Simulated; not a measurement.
**Hg2Ge: one candidate structure**

Aim: relax Hg2Ge from this start, MoSi2 (C11b) type (I4/mmm, No. 139), and see where it ends.

Computed with an electronic-structure code (DFT PBE, scalar-relativistic, plane waves, PAW, unless a step's input says otherwise).

## (1) The system as given

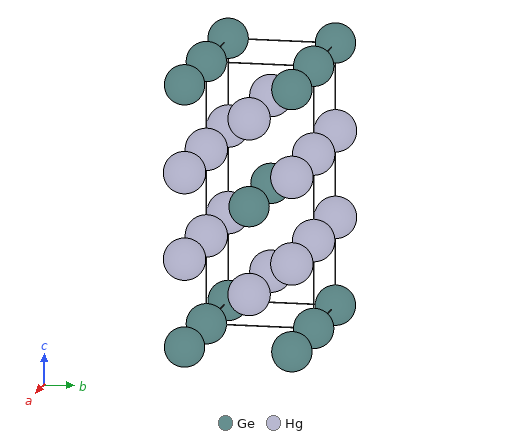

The starting structure, seen slightly off an axis (germanium teal, mercury light grey). 2×1×1 cells are drawn. Atoms on the faces are drawn again on the opposite ones. The cell drawn here is the conventional one.

As a file:

```
Ge Hg
1.0
    -1.88264    1.88264    4.61836
     1.88264   -1.88264    4.61836
     1.88264    1.88264   -4.61836
Ge Hg
1 2
Direct
  0.00000 0.00000 0.00000
  0.66500 0.66500 0.00000
  0.33500 0.33500 0.00000
```

## (2) Probe: one point at the start

input.yaml

```yaml
crystal:
  lattice:
    - [-1.8826448298, 1.8826448298, 4.6183630981]
    - [1.8826448298, -1.8826448298, 4.6183630981]
    - [1.8826448298, 1.8826448298, -4.6183630981]
  atoms:
    - { symbol: Ge, position: [0.0, 0.0, 0.0] }
    - { symbol: Hg, position: [0.665, 0.665, 0.0] }
    - { symbol: Hg, position: [0.335, 0.335, 0.0] }
basis:
  ecutwfc: 420
kpoints:
  mp_grid: { grid: [6, 6, 6] }
hamiltonian:
  xc: pbe
scf:
  occupations: { method: gaussian, width: 0.1 }
  lower_state_search: "off"
output:
  forces: true
  stress: true
  eigenvalues: true
```

Launch:

```sh
$ dft run input.yaml --threads 1 --pin off --max-ram 2560MiB --backend cpu --events-out ev --progress --plain --runs-dir out
```

Output, shortened:

```text
[...]
SCF converged after 6 iterations
Free energy (F): -31921.078840 eV
[...]
E sigma→0 (E₀):  -31921.077075 eV
Entropy (-TS):   -0.003531 eV (-1.177 meV/atom)
Fermi energy:    14.134435 eV
[...]
--- Forces (eV/Å), atoms counted from 1 ---
  atom   1  Ge     0.00000000     0.00000000     0.00000000
  atom   2  Hg     0.00000000     0.00000000    -0.08956069
  atom   3  Hg     0.00000000     0.00000000     0.08956069
[...]
--- Stress (GPa, compression-positive) ---
        3.612282       0.000000       0.000000
        0.000000       3.612282       0.000000
       -0.000000      -0.000000       4.098239
  P = ⅓ Tr σ = 3.7743 GPa (37.743 kbar)
--- Band table (eV; the first three rows and the last of 30) ---
[...]
```

It took 2.6 s on 1 thread of Arm Neoverse V2, shared host; peak memory 0.35 GiB.

From the probe: pressure 3.8 GPa, largest force 0.09 eV/Å, gap on this mesh none (metal). By this gap the next run takes a mesh of 18×18×18.

## (3) Full relaxation

input.yaml, as its differences from that of step 2:

```diff
@@ -12,3 +12,3 @@
 kpoints:
-  mp_grid: { grid: [6, 6, 6] }
+  mp_grid: { grid: [18, 18, 18] }
 hamiltonian:
@@ -17,3 +17,2 @@
   occupations: { method: gaussian, width: 0.1 }
-  lower_state_search: "off"
 output:
@@ -22 +21,6 @@
   eigenvalues: true
+relax:
+  adjacent_minimum: "off"
+  f_tol: 0.01
+  max_steps: 80
+  cell: { stress_tol: 0.05 }
```

Launch:

```sh
$ dft run input.yaml --threads 1 --pin off --max-ram 2560MiB --backend cpu --events-out ev --progress --plain --runs-dir out
```

Output:

```text
Warning: RAYON_NUM_THREADS=1 ignored (pool sized by the plan → 1); use --threads N
basis.fft_grid_basis auto: the FFT boxes are laid along the combinations [[1, 0, 1], [0, 1, 1], [0, 0, 1]] of the cell's own vectors, 3.765, 3.765 and 5.331 Å long. The dense box has 27×27×36 points. Along the cell's own vectors, as sized, it would have 36×36×36, 1.78 times as many. Of the 16 symmetry operations that the crystal satisfies within crystal.symmetry.tolerance (time reversal apart; of a slab, those that keep its plane) the dense box along the cell's own vectors carries 16, and the one as laid loses 12 of those. basis.fft_grid_basis: typed keeps the cell's own vectors: state it where this run's energies or levels are differenced outside the engine with another run's, or held beside a run that keeps those vectors.
Engine: dft, aarch64-unknown-linux-gnu
Pseudopotentials: kind: paw
Pseudopotential: Ge, paw, valence charge 14, recommended cutoff 420 eV (normal), Ge.paw
Pseudopotential: Hg, paw, valence charge 20, recommended cutoff 420 eV (normal), Hg.paw
Functional definition: PBE
  parameter kappa = 0.804
  parameter beta = 0.06672455060314922
  exchange = pbe_x(kappa = kappa, mu = beta*pi^2/3)
  correlation = pbe_c(beta = beta)
Crystal: 3 atoms, lattice volume = 65.476 Å³
Basis set: ecut = 420 eV, 1267 PW (Γ), FFT grids on a1+a3, a2+a3, a3, exchange–correlation on 54×54×72 points (8 copies of the dense FFT grid, shifted against one another)
Bands: 33, of which v1, the nominal top of the filled ones, is band 27 counted from 1 (26 counted from 0)
Symmetry: 16 space group operations
Space group: I4/mmm (ITA 139), of the structure as read, at distance tolerance 4.0e-5 Å
k-points: 480 of 5832
Non-local potential: Ge, projectors of the file, l = 0: 2, l = 1: 2, l = 2: 3, l = 3: 1
Non-local potential: Hg, projectors of the file, l = 0: 3, l = 1: 2, l = 2: 2, l = 3: 1
PAW form: soft (Blöchl's): semilocal exchange-correlation on the pseudo side does not see the compensation charge
PAW one-centre angular grid: Ge, 590 points (default); XC on 64 Gauss nodes
PAW one-centre angular grid: Hg, 590 points (default); XC on 64 Gauss nodes
Initial density: superposition of atomic densities (neutral atoms: chi_scale 0, normalization atom), corrected by the library's trained network
Initial wavefunctions: pseudopotential atomic-orbital guess
Functional: x = pbe(κ = 0.804, μ = 0.2195149727645171), c = pbe(β = 0.06672455060314922)
SCF iter   1: F=—  HF=-31921.040922 eV  |F-HF|=—  |Δ(HF+E_count)|=         —  Δρ=1.09e-3  dr2=4.81e-4  ethr=1.77e-3  ⟨swp⟩=5.7  Hψ=58347  notcnv=0  defer=1
preconditioner: auto → Kerker (q_TF=auto, 2.642 Å⁻¹)  [metal: Δε(μ)=0.007 eV  Ē_g=15.672 eV  σ=0.100 eV  W_gap=0.04  n_scr=22 (ndim 8)  ℏωp=28.3 eV  f_vac=0.000  D(μ)=1.08/eV (n_scr^D=2)]
SCF iter   2: F=—  HF=-31921.042111 eV  |F-HF|=—  |Δ(HF+E_count)|=   1.19e-3  Δρ=6.27e-4  dr2=1.63e-4  ethr=8.91e-7  ⟨swp⟩=2.7  Hψ=34748  notcnv=0  defer=2
SCF iter   3: F=—  HF=-31921.042209 eV  |F-HF|=—  |Δ(HF+E_count)|=   9.81e-5  Δρ=1.35e-4  dr2=1.23e-5  ethr=3.02e-7  ⟨swp⟩=2.0  Hψ=21865  notcnv=0  defer=2
SCF iter   4: F=—  HF=-31921.042179 eV  |F-HF|=—  |Δ(HF+E_count)|=   2.97e-5  Δρ=4.77e-5  dr2=1.02e-6  ethr=2.28e-8  ⟨swp⟩=2.0  Hψ=24269  notcnv=0  defer=2
SCF iter   5: F=—  HF=-31921.042179 eV  |F-HF|=—  |Δ(HF+E_count)|=   5.93e-7  Δρ=1.93e-5  dr2=1.30e-7  ethr=1.89e-9  ⟨swp⟩=2.0  Hψ=24272  notcnv=0  defer=2
SCF iter   6: F=-31921.042179 eV  HF=-31921.042179 eV  |F-HF|=1.47e-9  |Δ(HF+E_count)|=   4.58e-8  Δρ=5.24e-6  dr2=1.79e-8  ethr=1.85e-10  ⟨swp⟩=6.8  Hψ=55121  notcnv=0
SCF 1 converged in 6 iterations: F = -31921.042179 eV  dr2 = 1.79e-8
relax step   1: F+E_penalty+E_count = -31921.04217873 eV  Δ(F+E_penalty+E_count) = +0.000e0 eV  max|allowed force component| = 5.044e-2 eV/Å  Δτ_max = 0.0000 Å  P = +3.986 GPa  Ω = 65.476 Å³  (6 SCF iters, dr2 threshold 1.00e-7 eV, accepted)
Crystal: 3 atoms, lattice volume = 71.781 Å³
Basis set: ecut = 420 eV, 1387 PW (Γ), FFT grids on a1+a3, a2+a3, a3, exchange–correlation on 54×54×72 points (8 copies of the dense FFT grid, shifted against one another)
Initial density: handed on by an earlier stage of this run
Initial wavefunctions: those handed on with the density
iter 1 solved again at ethr=8.36e-5 eV; its pass at ethr=3.10e-3 eV (dr2=4.52e-2 eV) is discarded
SCF iter   1: F=—  HF=-31921.105333 eV  |F-HF|=—  |Δ(HF+E_count)|=         —  Δρ=5.21e-3  dr2=4.75e-2  ethr=8.36e-5  ⟨swp⟩=1.0  Hψ=73964  notcnv=0
preconditioner: auto → Kerker (q_TF=auto, 2.602 Å⁻¹)  [metal: Δε(μ)=0.003 eV  Ē_g=15.268 eV  σ=0.100 eV  W_gap=0.02  n_scr=22 (ndim 8)  ℏωp=27.0 eV  f_vac=0.000  D(μ)=1.12/eV (n_scr^D=2)]
SCF iter   2: F=—  HF=-31921.096125 eV  |F-HF|=—  |Δ(HF+E_count)|=   9.21e-3  Δρ=2.78e-3  dr2=1.66e-2  ethr=8.36e-5  ⟨swp⟩=1.0  Hψ=15840  notcnv=0
SCF iter   3: F=—  HF=-31921.091700 eV  |F-HF|=—  |Δ(HF+E_count)|=   4.43e-3  Δρ=9.22e-4  dr2=8.83e-4  ethr=3.08e-5  ⟨swp⟩=2.2  Hψ=21856  notcnv=0
SCF iter   4: F=—  HF=-31921.091617 eV  |F-HF|=—  |Δ(HF+E_count)|=   8.29e-5  Δρ=3.83e-4  dr2=1.02e-4  ethr=1.64e-6  ⟨swp⟩=2.0  Hψ=26417  notcnv=0
SCF iter   5: F=—  HF=-31921.091457 eV  |F-HF|=—  |Δ(HF+E_count)|=   1.60e-4  Δρ=1.28e-4  dr2=2.29e-5  ethr=1.89e-7  ⟨swp⟩=2.0  Hψ=24300  notcnv=0
SCF iter   6: F=—  HF=-31921.091456 eV  |F-HF|=—  |Δ(HF+E_count)|=   2.48e-7  Δρ=4.85e-5  dr2=2.52e-6  ethr=4.23e-8  ⟨swp⟩=3.0  Hψ=27621  notcnv=0
SCF iter   7: F=-31921.091456 eV  HF=-31921.091456 eV  |F-HF|=2.37e-7  |Δ(HF+E_count)|=   8.61e-8  Δρ=1.84e-5  dr2=2.69e-7  ethr=5.56e-10  ⟨swp⟩=4.3  Hψ=62701  notcnv=0
the search or the solves at the SCF's close seem to have found levels that the self-consistency loop had missed (the run counts 1). By its estimate they hold under 1e-12 electrons; where the run keeps them, the occupations were computed again with them
SCF 2 converged in 7 iterations: F = -31921.091456 eV  dr2 = 2.69e-7
relax step   2: F+E_penalty+E_count = -31921.09145598 eV  Δ(F+E_penalty+E_count) = -4.928e-2 eV  max|allowed force component| = 1.924e-2 eV/Å  Δτ_max = 0.0127 Å  P = -0.922 GPa  Ω = 71.781 Å³  energy of the carried Pulay correction = -1.745e-3 eV  (7 SCF iters, dr2 threshold 3.00e-7 eV, accepted)
Crystal: 3 atoms, lattice volume = 70.505 Å³
Basis set: ecut = 420 eV, 1371 PW (Γ), FFT grids on a1+a3, a2+a3, a3, exchange–correlation on 54×54×72 points (8 copies of the dense FFT grid, shifted against one another)
iter 1 solved again at ethr=2.99e-6 eV; its pass at ethr=3.10e-3 eV (dr2=1.62e-3 eV) is discarded
SCF iter   1: F=—  HF=-31921.096691 eV  |F-HF|=—  |Δ(HF+E_count)|=         —  Δρ=9.62e-4  dr2=1.55e-3  ethr=2.99e-6  ⟨swp⟩=1.9  Hψ=77593  notcnv=0
preconditioner: auto → Kerker (q_TF=auto, 2.610 Å⁻¹)  [metal: Δε(μ)=0.004 eV  Ē_g=15.308 eV  σ=0.100 eV  W_gap=0.02  n_scr=22 (ndim 8)  ℏωp=27.3 eV  f_vac=0.000  D(μ)=1.12/eV (n_scr^D=2)]
SCF iter   2: F=—  HF=-31921.096392 eV  |F-HF|=—  |Δ(HF+E_count)|=   2.99e-4  Δρ=5.06e-4  dr2=5.22e-4  ethr=2.87e-6  ⟨swp⟩=1.0  Hψ=15840  notcnv=0
SCF iter   3: F=—  HF=-31921.096257 eV  |F-HF|=—  |Δ(HF+E_count)|=   1.35e-4  Δρ=1.71e-4  dr2=3.05e-5  ethr=9.67e-7  ⟨swp⟩=2.3  Hψ=22319  notcnv=0
SCF iter   4: F=—  HF=-31921.096225 eV  |F-HF|=—  |Δ(HF+E_count)|=   3.20e-5  Δρ=6.71e-5  dr2=3.45e-6  ethr=5.65e-8  ⟨swp⟩=2.0  Hψ=24869  notcnv=0
SCF iter   5: F=—  HF=-31921.096221 eV  |F-HF|=—  |Δ(HF+E_count)|=   3.85e-6  Δρ=2.23e-5  dr2=6.56e-7  ethr=6.38e-9  ⟨swp⟩=2.0  Hψ=24390  notcnv=0
SCF iter   6: F=-31921.096221 eV  HF=-31921.096221 eV  |F-HF|=2.19e-8  |Δ(HF+E_count)|=   5.69e-9  Δρ=7.87e-6  dr2=6.33e-8  ethr=5.56e-10  ⟨swp⟩=5.0  Hψ=61480  notcnv=0
SCF 3 converged in 6 iterations: F = -31921.096221 eV  dr2 = 6.33e-8
relax step   3: F+E_penalty+E_count = -31921.09622139 eV  Δ(F+E_penalty+E_count) = -4.765e-3 eV  max|allowed force component| = 5.640e-3 eV/Å  Δτ_max = 0.0034 Å  P = -0.151 GPa  Ω = 70.505 Å³  energy of the carried Pulay correction = -1.405e-3 eV  (6 SCF iters, dr2 threshold 3.00e-7 eV, accepted)
Crystal: 3 atoms, lattice volume = 70.280 Å³
iter 1 solved again at ethr=6.81e-8 eV; its pass at ethr=3.10e-3 eV (dr2=3.67e-5 eV) is discarded
SCF iter   1: F=—  HF=-31921.096439 eV  |F-HF|=—  |Δ(HF+E_count)|=         —  Δρ=1.80e-4  dr2=5.39e-5  ethr=6.81e-8  ⟨swp⟩=2.0  Hψ=69512  notcnv=0
preconditioner: auto → Kerker (q_TF=auto, 2.611 Å⁻¹)  [metal: Δε(μ)=0.008 eV  Ē_g=15.327 eV  σ=0.100 eV  W_gap=0.05  n_scr=22 (ndim 8)  ℏωp=27.3 eV  f_vac=0.000  D(μ)=1.11/eV (n_scr^D=2)]
SCF iter   2: F=—  HF=-31921.096404 eV  |F-HF|=—  |Δ(HF+E_count)|=   3.55e-5  Δρ=9.28e-5  dr2=1.81e-5  ethr=6.81e-8  ⟨swp⟩=1.8  Hψ=20021  notcnv=0
SCF iter   3: F=—  HF=-31921.096399 eV  |F-HF|=—  |Δ(HF+E_count)|=   4.81e-6  Δρ=3.09e-5  dr2=1.44e-6  ethr=3.35e-8  ⟨swp⟩=2.9  Hψ=24689  notcnv=0
SCF iter   4: F=—  HF=-31921.096399 eV  |F-HF|=—  |Δ(HF+E_count)|=   3.40e-7  Δρ=1.22e-5  dr2=1.54e-7  ethr=2.67e-9  ⟨swp⟩=2.0  Hψ=24822  notcnv=0
SCF iter   5: F=-31921.096399 eV  HF=-31921.096399 eV  |F-HF|=6.95e-9  |Δ(HF+E_count)|=   9.90e-8  Δρ=4.92e-6  dr2=2.97e-8  ethr=1.13e-10  ⟨swp⟩=4.0  Hψ=52054  notcnv=0
SCF 4 converged in 5 iterations: F = -31921.096399 eV  dr2 = 2.97e-8
relax step   4: F+E_penalty+E_count = -31921.09639853 eV  Δ(F+E_penalty+E_count) = -1.771e-4 eV  max|allowed force component| = 1.985e-4 eV/Å  Δτ_max = 0.0012 Å  P = -0.005 GPa  Ω = 70.280 Å³  energy of the carried Pulay correction = -1.344e-3 eV  (5 SCF iters, dr2 threshold 6.10e-8 eV, accepted)
Basis set: ecut = 420 eV, 1371 PW (Γ), FFT grids on a1+a3, a2+a3, a3, exchange–correlation on 54×54×80 points (8 copies of the dense FFT grid, shifted against one another)
Initial wavefunctions: pseudopotential atomic-orbital guess (no wavefunctions were taken with the density)
iter 1 solved again at ethr=4.64e-8 eV; its pass at ethr=3.10e-3 eV (dr2=2.51e-5 eV) is discarded
SCF iter   1: F=—  HF=-31921.091697 eV  |F-HF|=—  |Δ(HF+E_count)|=         —  Δρ=1.13e-3  dr2=2.13e-5  ethr=4.64e-8  ⟨swp⟩=3.0  Hψ=96775  notcnv=0
preconditioner: auto → Kerker (q_TF=auto, 2.611 Å⁻¹)  [metal: Δε(μ)=0.009 eV  Ē_g=15.329 eV  σ=0.100 eV  W_gap=0.05  n_scr=22 (ndim 8)  ℏωp=27.3 eV  f_vac=0.000  D(μ)=1.11/eV (n_scr^D=2)]
SCF iter   2: F=—  HF=-31921.096122 eV  |F-HF|=—  |Δ(HF+E_count)|=   4.42e-3  Δρ=5.73e-4  dr2=5.50e-6  ethr=3.94e-8  ⟨swp⟩=2.0  Hψ=21972  notcnv=0
SCF iter   3: F=—  HF=-31921.097622 eV  |F-HF|=—  |Δ(HF+E_count)|=   1.50e-3  Δρ=1.35e-5  dr2=2.84e-8  ethr=1.02e-8  ⟨swp⟩=2.0  Hψ=22545  notcnv=0
SCF iter   4: F=—  HF=-31921.097621 eV  |F-HF|=—  |Δ(HF+E_count)|=   1.25e-6  Δρ=3.95e-6  dr2=7.71e-9  ethr=5.25e-11  ⟨swp⟩=2.0  Hψ=25092  notcnv=0
SCF iter   5: F=—  HF=-31921.097621 eV  |F-HF|=—  |Δ(HF+E_count)|=   3.45e-9  Δρ=1.65e-6  dr2=2.52e-9  ethr=1.43e-11  ⟨swp⟩=2.0  Hψ=22355  notcnv=0
SCF iter   6: F=—  HF=-31921.097621 eV  |F-HF|=—  |Δ(HF+E_count)|=  5.13e-10  Δρ=7.38e-7  dr2=7.27e-10  ethr=4.66e-12  ⟨swp⟩=1.3  Hψ=16038  notcnv=0
SCF iter   7: F=-31921.097621 eV  HF=-31921.097621 eV  |F-HF|=2.18e-11  |Δ(HF+E_count)|=  4.73e-11  Δρ=1.60e-7  dr2=2.54e-11  ethr=1.00e-12  ⟨swp⟩=4.0  Hψ=72273  notcnv=0
SCF 5 converged in 7 iterations: F = -31921.097621 eV  dr2 = 2.54e-11
relax step   5: F+E_penalty+E_count = -31921.09762108 eV  Δ(F+E_penalty+E_count) = -1.223e-3 eV  max|allowed force component| = 1.576e-4 eV/Å  Δτ_max = 0.0000 Å  P = -0.013 GPa  Ω = 70.280 Å³  stress off target by 2.16e-2 GPa  SCF on the basis re-selected at this cell (its energy is not comparable with the rows above)  (7 SCF iters)
basis re-selected at this cell: Δ(F+E_penalty+E_count) = -1.223e-3 eV, ΔP = -0.007 GPa vs the last step (what re-selecting the basis moved, of the pressure what is left beyond the Pulay correction that the steps carried, after the strain that the cell walked since its last selection, with what the two solves' SCF thresholds leave and, on support functions, any second-order correction that the steps lacked; it is no measure of the basis error at this ecutwfc). The dense FFT grid was sized anew with the basis: this SCF ran on 27×27×40 points, the steps before it on 27×27×36, so part of this shift can come from that change (see relax.cell in the input reference). This SCF's stress stands 2.16e-2 GPa from its target on what of the cell is left free (relax.cell.stress_tol is 5.00e-2 GPa) and its largest allowed force component is 1.58e-4 eV/Å (relax.f_tol is 1.00e-2 eV/Å): within both
SCF converged after 7 iterations
Free energy (F): -31921.097621 eV
Harris-Foulkes:  -31921.097621 eV  (|F-HF|=2.18e-11)
Internal energy: -31921.092083 eV  (E = F + TS)
E sigma→0 (E₀):  -31921.094852 eV
Entropy (-TS):   -0.005538 eV (-1.846 meV/atom)
Fermi energy:    12.830015 eV
--- Per-component energies (eV) ---
  E_band       = -948.308278
  E_kinetic    = 1316.323800
  E_local      = -7415.965958  (includes V_loc(G=0)·N_el)
  E_nonlocal   = 557.684835
  E_hartree    = 3184.739314
  E_xc         = -516.130955
  E_vxc        = -588.591202  (∫ρ·V_xc dr)
  E_paw        = -21903.686018  (= ΣΔE_a)
  E_vpaw       = -1187.240800  (= ΣTr[D̂ρ^β])
  E_aug_tail   = 0.002170  (compensation charges beyond the density's cutoff)
  E_ewald      = -7144.059272
  E_smearing   = -0.005538  (= −TS)
  E_closure    = 0.000000  (closes the sum)
  Σ components = -31921.097621   (vs F -31921.097621, Δ=0.00e0)
--- Forces (eV/Å), atoms counted from 1 ---
  atom   1  Ge     0.00000000     0.00000000     0.00000000
  atom   2  Hg    -0.00000000     0.00000000     0.00015760
  atom   3  Hg     0.00000000     0.00000000    -0.00015760
  max |Σ_I F_I| component: 5.90e-17 eV/Å
--- Stress (GPa, compression-positive) ---
       -0.007979       0.000000       0.000000
        0.000000      -0.007979       0.000000
       -0.000000       0.000000      -0.021612
  P = ⅓ Tr σ = -0.0125 GPa (-0.125 kbar)
--- Band table (eV; the first three rows and the last of 480) ---
  k-point 0: bands = ["-102.0757", "-102.0744", "-50.5379", "-50.5189", "-50.5189", "-50.5128", "-50.5055", "-50.5055", "-12.1353", "-12.1319", "-12.1274", "-12.1268", "-12.1268", "2.3465", "5.4309", "5.5260", "5.7128", "5.7941", "5.9966", "5.9966", "6.0080", "6.0080", "6.1754", "6.6213", "9.2073", "11.4508", "14.4261", "14.4261", "14.8760", "15.5435", "17.2157", "17.2157", "19.1279"]
  k-point 1: bands = ["-102.0757", "-102.0744", "-50.5378", "-50.5189", "-50.5189", "-50.5124", "-50.5059", "-50.5055", "-12.1350", "-12.1320", "-12.1273", "-12.1269", "-12.1269", "2.4053", "5.4466", "5.5379", "5.6502", "5.7844", "5.9672", "5.9941", "5.9979", "6.0427", "6.2124", "6.6275", "9.2660", "11.5056", "13.6639", "14.2808", "14.8964", "15.7562", "17.0020", "18.0154", "19.3504"]
  k-point 2: bands = ["-102.0756", "-102.0744", "-50.5377", "-50.5192", "-50.5191", "-50.5114", "-50.5072", "-50.5055", "-12.1341", "-12.1324", "-12.1271", "-12.1270", "-12.1269", "2.5762", "5.4915", "5.5182", "5.5756", "5.7880", "5.8923", "5.9793", "6.0033", "6.0791", "6.2761", "6.6457", "9.3848", "11.6713", "12.9349", "13.9176", "13.9422", "16.4665", "16.8446", "19.4067", "19.9432"]
  k-point 479: bands = ["-102.0753", "-102.0747", "-50.5287", "-50.5221", "-50.5201", "-50.5201", "-50.5043", "-50.5043", "-12.1354", "-12.1319", "-12.1277", "-12.1268", "-12.1268", "3.2763", "5.1650", "5.3253", "5.3322", "5.6495", "5.6495", "5.7625", "6.2834", "6.5127", "6.5127", "6.5638", "6.9557", "12.3670", "13.0322", "13.0322", "16.6136", "19.1006", "20.6887", "20.6887", "20.7903"]
--- Relaxed structure (4 steps of the walk, 4 accepted, 1 SCFs on fresh bases) ---
  F+E_penalty+E_count = -31921.09762108 eV   max|allowed force component| = 1.576e-4 eV/Å   (the final SCF, on the basis selected at the relaxed cell)
  cell:  # Å, volume = 70.2798 Å³
    - [-1.9298031716777022, 1.9298031716777022, 4.717855911102538]
    - [1.9298031716777022, -1.9298031716777022, 4.717855911102538]
    - [1.9298031716777022, 1.9298031716777022, -4.717855911102538]
  atoms:
    - { symbol: Ge, position: [3.326720899260904e-35, -6.482610184775978e-34, -6.149938094849887e-34] }
    - { symbol: Hg, position: [0.6641175374792578, 0.6641175374792578, -1.0900721913073442e-34] }
    - { symbol: Hg, position: [0.3358824625207421, 0.3358824625207421, 7.114934860083128e-34] }
```

Run time: 3.6 min. Hardware: 1 thread of Arm Neoverse V2, shared host; peak memory 0.95 GiB.

The steps of the relaxation:

| step | energy from step 1 (eV/cell) | largest force component (eV/Å) | pressure (GPa) | volume (Å³) |
| --- | --- | --- | --- | --- |
| 1 | 0.0000 | 0.0504 | 3.99 | 65.48 |
| 2 | -0.0493 | 0.0192 | -0.92 | 71.78 |
| 3 | -0.0540 | 0.0056 | -0.15 | 70.50 |
| 4 | -0.0542 | 0.0002 | -0.01 | 70.28 |
| 5 | -0.0554 | 0.0002 | -0.01 | 70.28 |

Step 1 is the start. Step 5 repeats the geometry before it on a plane-wave basis chosen anew for that cell, so its energy need not be comparable with the rows above.

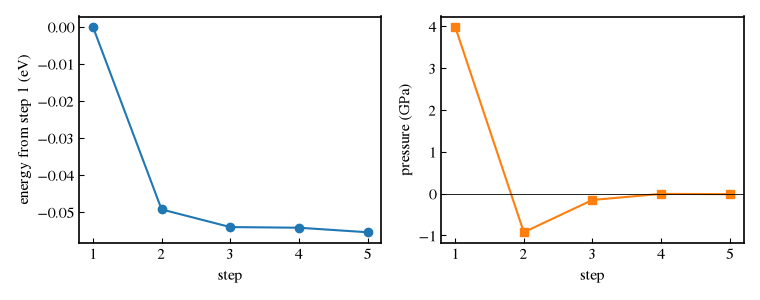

Energy and pressure along the relaxation.

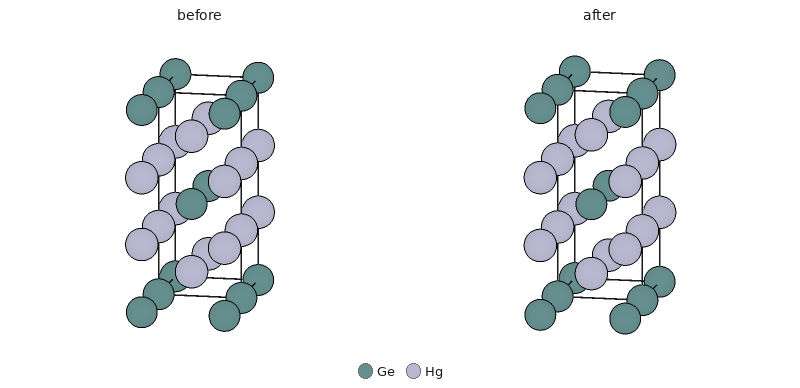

The structure before (left) and after (right) the relaxation, drawn at the same scale.

Lengths and angles in the start's conventional setting:

|  | before | after | change |
| --- | --- | --- | --- |
| a (Å) | 3.765 | 3.860 | +2.5 % |
| b (Å) | 3.765 | 3.860 | +2.5 % |
| c (Å) | 9.237 | 9.436 | +2.2 % |
| volume (Å³/atom) | 21.83 | 23.43 | +7.3 % |
| shortest distance (Å) | 3.048 | 3.097 | +1.6 % |
| space group (0.01 Å) | I4/mmm | I4/mmm | same |

The run keeps the 16 symmetry operations of the start, so it could not have lowered the symmetry.

(Part 1 of 2 ends here.)
